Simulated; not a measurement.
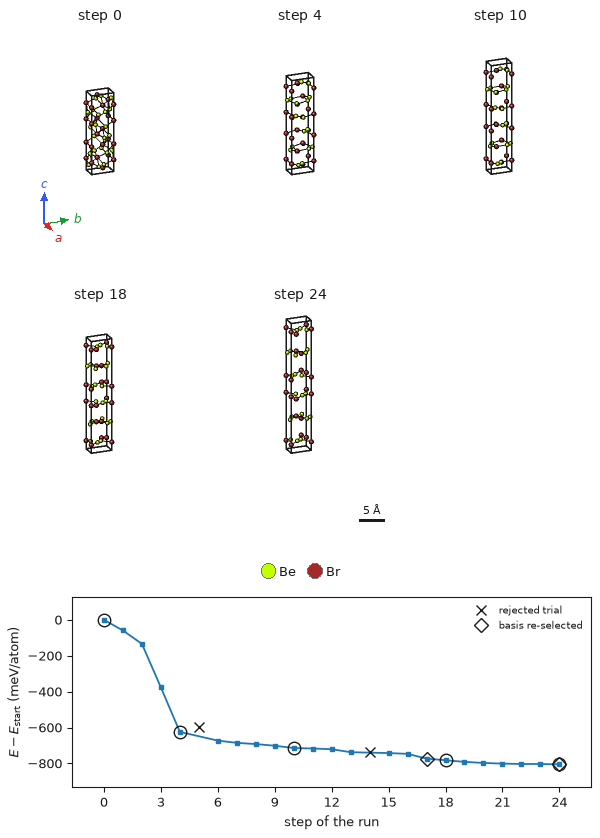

Frames of a relaxation of solid Be$_{3}$Br$_{2}$ (built on the corundum_167 type) (coarse preliminary run), marked on the history of the run. A ball-and-stick model of the conventional cell (3 times the calculation's cell), seen slightly off an axis. Lengths and directions refer to the drawn axes.

Case: anti-corundum type (R-3c, No. 167).

Method: DFT PBE, scalar-relativistic, plane waves, PAW.

Input
```yaml
crystal:
  lattice:
    - [2.9812713038, 1.7212377897, 5.4263614722]
    - [-2.9812713038, 1.7212377897, 5.4263614722]
    - [0.0, -3.4424755796, 5.4263614722]
  atoms:
    - { symbol: Be, position: [0.05625, 0.44375, 0.75] }
    - { symbol: Be, position: [0.75, 0.05625, 0.44375] }
    - { symbol: Be, position: [0.44375, 0.75, 0.05625] }
    - { symbol: Be, position: [0.94375, 0.55625, 0.25] }
    - { symbol: Be, position: [0.25, 0.94375, 0.55625] }
    - { symbol: Be, position: [0.55625, 0.25, 0.94375] }
    - { symbol: Br, position: [0.85218, 0.85218, 0.85218] }
    - { symbol: Br, position: [0.64782, 0.64782, 0.64782] }
    - { symbol: Br, position: [0.14782, 0.14782, 0.14782] }
    - { symbol: Br, position: [0.35218, 0.35218, 0.35218] }
basis:
  ecutwfc: 420
kpoints:
  mp_grid: { grid: [6, 6, 6] }
hamiltonian:
  xc: pbe
scf:
  occupations: { method: gaussian, width: 0.1 }
  lower_state_search: "off"
output:
  forces: true
  stress: true
  eigenvalues: true
relax:
  adjacent_minimum: "off"
  f_tol: 0.04
  max_steps: 70
  cell: { stress_tol: 0.4 }
```

Run as
```bash
dft run input.yaml --threads 1 --pin off --max-ram 2560MiB --backend cpu --events-out ev --progress --plain --runs-dir out
```

Describe the path.

Answer. After 20 accepted moves (24 points after the start) the energy has fallen by 805 meV per atom. The largest force component goes from 0.44 to 0.0043 eV/Å. The pressure goes from 6.95 to 0.09 GPa. The line search rejected the trial steps at points 5, 14 of the run, counted from 0. The SCF was repeated twice at an unchanged geometry on a basis and grid sized afresh for the cell, which shifted the energy by 26.4 meV per atom at most. The largest moves relative to the cell, 2.22 Å, are those of Br7, Br8, Br9 and Br10. Br10 goes along +c. Largest moves by element: Br 2.22 Å, Be 0.48 Å. Cell: a = b 5.963 → 5.443 Å (−8.7 %), c 16.279 → 26.853 Å (+65.0 %). Volume +37.5 %. Near-neighbour distances that change, for instance: Br7–Br8 3.327 → 9.930 Å, Be1–Br7 2.470 → 5.105 Å, Br7–Br8 (another image) 4.032 → 3.292 Å, Be1–Br10 2.324 → 2.250 Å. Near contacts open: Be1–Br7 (2.47 → 5.11 Å), Be1–Br8 (2.47 → 5.11 Å), Be2–Br7 (2.47 → 5.11 Å), Be2–Br8 (2.47 → 5.11 Å). Bond angles that change, for instance: Br9–Be3–Br10 120.4° → 94.0°, Be1–Br10–Be2 101.2° → 115.4°. The space group stays R-3c (No. 167). Energy changes below include the shifts from bases selected anew. From step 0 to 4: Br atoms move most (0.69 Å), volume +20.2 %, energy −624 meV per atom. From step 4 to 10: Br atoms move most (0.23 Å), volume −1.4 %, energy −89.9 meV per atom. From step 10 to 18: Br atoms move most (0.66 Å), volume +3.1 %, energy −68.1 meV per atom. From step 18 to 24: Br atoms move most (0.22 Å), volume +12.5 %, energy −22.8 meV per atom.

Run time: the PBE cell relaxation behind this (10 atoms in its input) took 3.2 min of wall time on one thread of Intel Xeon 6975P-C (Granite Rapids), with a peak memory of 0.68 GiB. The host was shared with other jobs. The program was a development build.
